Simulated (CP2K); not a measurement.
# C3H8Si (SMILES CC(C)[SiH]) at GFN2-xTB

Aim: the vertical ionisation energy of C3H8Si at GFN2-xTB, from 2 runs. 

Program for the calculation: CP2K 2026.2.

2 further runs of the same task are left out: 2 set aside as unsound or not needed. Runs told in other sessions of the task aren't counted.

### 1 The system as given

C3H8Si: 12 atoms, total charge 0, spin state singlet. SMILES: `CC(C)[SiH]`. The shape is that of a PBE0-D4/def2-TZVP optimisation. This is one conformer, not always the lowest.

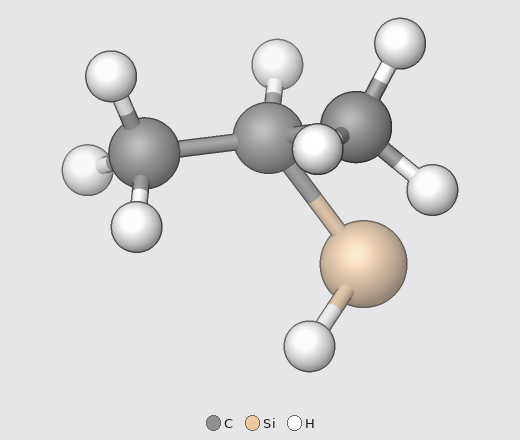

Viewed from a chosen angle; carbon grey, silicon light orange, hydrogen white.

### 2 A single-point energy at GFN2-xTB

Contents of molecule.pdb:

```
HETATM    1 C    MOL A   1      -0.253   0.907  -1.063  1.00  0.00           C
HETATM    2 C    MOL A   1       0.098  -0.436  -0.460  1.00  0.00           C
HETATM    3 C    MOL A   1       0.790  -0.358   0.904  1.00  0.00           C
HETATM    4 Si   MOL A   1      -1.169  -1.506   0.468  1.00  0.00          SI
HETATM    5 H    MOL A   1      -0.840   0.788  -1.976  1.00  0.00           H
HETATM    6 H    MOL A   1      -0.851   1.499  -0.364  1.00  0.00           H
HETATM    7 H    MOL A   1       0.640   1.486  -1.322  1.00  0.00           H
HETATM    8 H    MOL A   1       0.694  -1.034  -1.150  1.00  0.00           H
HETATM    9 H    MOL A   1       0.750   0.646   1.325  1.00  0.00           H
HETATM   10 H    MOL A   1       0.285  -1.011   1.699  1.00  0.00           H
HETATM   11 H    MOL A   1       1.808  -0.748   0.908  1.00  0.00           H
HETATM   12 H    MOL A   1      -1.875  -0.289   1.067  1.00  0.00           H
END
```

Contents of job.inp:

```
&GLOBAL
    PROJECT_NAME job
    RUN_TYPE ENERGY
    PRINT_LEVEL MEDIUM
&END GLOBAL

&FORCE_EVAL
    METHOD QS
    &DFT
        &QS
            METHOD XTB
            EPS_DEFAULT 1.0E-10
            &XTB
                GFN_TYPE TBLITE
                &TBLITE
                    METHOD GFN2
                &END TBLITE
                CHECK_ATOMIC_CHARGES F
            &END XTB
        &END QS
        &POISSON
            PERIODIC NONE
            POISSON_SOLVER ANALYTIC
        &END POISSON
        &SCF
            SCF_GUESS ATOMIC
            EPS_SCF 1.0E-07
            MAX_SCF 150
            ADDED_MOS 2
            &DIAGONALIZATION
                ALGORITHM STANDARD
            &END DIAGONALIZATION
            &MIXING
                METHOD DIRECT_P_MIXING
                ALPHA 0.4
            &END MIXING
            &SMEAR ON
                METHOD FERMI_DIRAC
                ELECTRONIC_TEMPERATURE [K] 300
            &END SMEAR
        &END SCF
        &PRINT
            &MOMENTS
                PERIODIC F
                REFERENCE COM
                MAX_MOMENT 1
            &END MOMENTS
            &MO ON
                ENERGIES T
                OCCUPATION_NUMBERS T
                NDIGITS 6
                &EACH
                    QS_SCF 0
                &END EACH
                ADD_LAST NUMERIC
            &END MO
            &HIRSHFELD OFF
            &END HIRSHFELD
        &END PRINT
    &END DFT
    &SUBSYS
        &CELL
            ABC 11.7 11 11.7
            PERIODIC NONE
        &END CELL
        &TOPOLOGY
            COORD_FILE_NAME molecule.pdb
            COORD_FILE_FORMAT PDB
            CONN_FILE_FORMAT OFF
            &CENTER_COORDINATES
            &END CENTER_COORDINATES
        &END TOPOLOGY
    &END SUBSYS
&END FORCE_EVAL
```

Started as:

```bash
$ OMP_NUM_THREADS=1 cp2k.psmp -i job.inp -o job.out
```

Output:

```text
CP2K| version string:                                       CP2K version 2026.2
[...]
 GLOBAL| Method name                                                        CP2K
[...]
 GLOBAL| Run type                                                         ENERGY
[...]
                             - Atoms:                                         12
[...]
                             - Spherical basis functions:                     29
[...]
 Number of electrons:                                                         24
[...]
  *** SCF run converged in    17 steps ***
[...]
  Fermi energy:                                                -0.24781385035849
[...]
 TB_DIPOLE| Moment [Debye]         -1.05030880      -1.67396601       0.37530628
 TB_DIPOLE| Derivative [a.u.]       0.00000000       0.00000000       0.00000000
[...]
 ENERGY| Total FORCE_EVAL ( QS ) energy [hartree]            -12.129381036548994
[...]
```

Run time: 0.28 s. Hardware: 1 thread of Arm Neoverse V1, shared host.

### 3 The doublet cation at the same level

molecule.pdb is that of step 2.

Contents of run.inp:

```
&force_eval
  method Quickstep
  &dft
    charge 1
    multiplicity 2
    lsd T
    ! Quickstep
    &qs
      method XTB
      eps_default 1.0E-10
      &xtb
        gfn_type TBLITE
        &tblite
          method GFN2
        &end tblite
        check_atomic_charges F
      &end xtb
    &end qs
    &poisson
      periodic NONE
      poisson_solver ANALYTIC
    &end poisson
    &scf
      scf_guess ATOMIC
      eps_scf 1.0E-07
      max_scf 150
      added_mos 2
      &diagonalization
        algorithm STANDARD
      &end diagonalization
      &mixing
        method DIRECT_P_MIXING
        alpha 0.4
      &end mixing
      &smear ON
        method FERMI_DIRAC
        electronic_temperature [K] 300
        fixed_magnetic_moment 1.0
      &end smear
    &end scf
    &print
      &moments
        periodic F
        reference COM
        max_moment 1
      &end moments
      &mo ON
        energies T
        occupation_numbers T
        ndigits 6
        &each
          qs_scf 0
        &end each
        add_last NUMERIC
      &end mo
      &hirshfeld OFF
      &end hirshfeld
    &end print
  &end dft
  ! atoms, cell and kinds
  &subsys
    ! box in angstrom
    &cell
      abc [angstrom] 11.7 11 11.7
      periodic NONE
    &end cell
    &topology
      coord_file_name molecule.pdb
      coord_file_format PDB
      conn_file_format OFF
      &center_coordinates
      &end center_coordinates
    &end topology
  &end subsys
&end force_eval

&global
  project run
  run_type ENERGY
  print_level MEDIUM
&end global
```

Started as:

```bash
$ OMP_NUM_THREADS=1 cp2k.psmp -i run.inp > run.out 2>&1
```

Output:

```text
CP2K| version string:                                       CP2K version 2026.2
[...]
 GLOBAL| Method name                                                        CP2K
[...]
 GLOBAL| Run type                                                         ENERGY
[...]
                             - Atoms:                                         12
[...]
                             - Spherical basis functions:                     29
[...]
 Number of electrons:                                                         12
[...]
 *** WARNING in qs_mo_occupation.F:754 :: Fermi-Dirac smearing includes ***
 *** the last MO => Add more MOs for proper smearing.                   ***
 *** WARNING in qs_mo_occupation.F:754 :: Fermi-Dirac smearing includes ***
 *** the last MO => Add more MOs for proper smearing.                   ***
[...]
  *** SCF run converged in    27 steps ***
[...]
  Fermi energy:                                                -0.53904746295224
[...]
 TB_DIPOLE| Moment [Debye]         -1.30468075      -1.19678200       1.23714729
 TB_DIPOLE| Derivative [a.u.]       0.00000000       0.00000000       0.00000000
[...]
 ENERGY| Total FORCE_EVAL ( QS ) energy [hartree]            -11.693766236086816
[...]
```

It took 0.34 s on 1 thread of Arm Neoverse V1, shared host.

### 4 Outcome

Level: GFN2-xTB.

| quantity | value |
| --- | --- |
| singlet C3H8Si: total energy | -12.12938 Eh |
| singlet C3H8Si: dipole moment (from atomic charges alone) | 2.01 D |
| singlet C3H8Si: HOMO energy | -8.71 eV |
| singlet C3H8Si: LUMO energy | -5.85 eV |
| singlet C3H8Si: HOMO–LUMO gap | 2.86 eV |
| singlet C3H8Si: dispersion energy | -18.99 kJ/mol |
| doublet cation: total energy | -11.69377 Eh |
| doublet cation: HOMO energy (highest over α and β) | -15.44 eV |
| doublet cation: LUMO energy (lowest over α and β) | -14.99 eV |
| doublet cation: dispersion energy | -14.92 kJ/mol |
| vertical ionisation energy (to the doublet cation) | 11.854 eV |

What this shows: Removing an electron at fixed nuclei costs 11.85 eV (273 kcal/mol). xTB total energies overstate such differences by several eV unless an empirical shift is taken off; none is applied here. The dipole (singlet C3H8Si) comes from point charges on the atoms alone, without atomic dipoles, so it is partial.
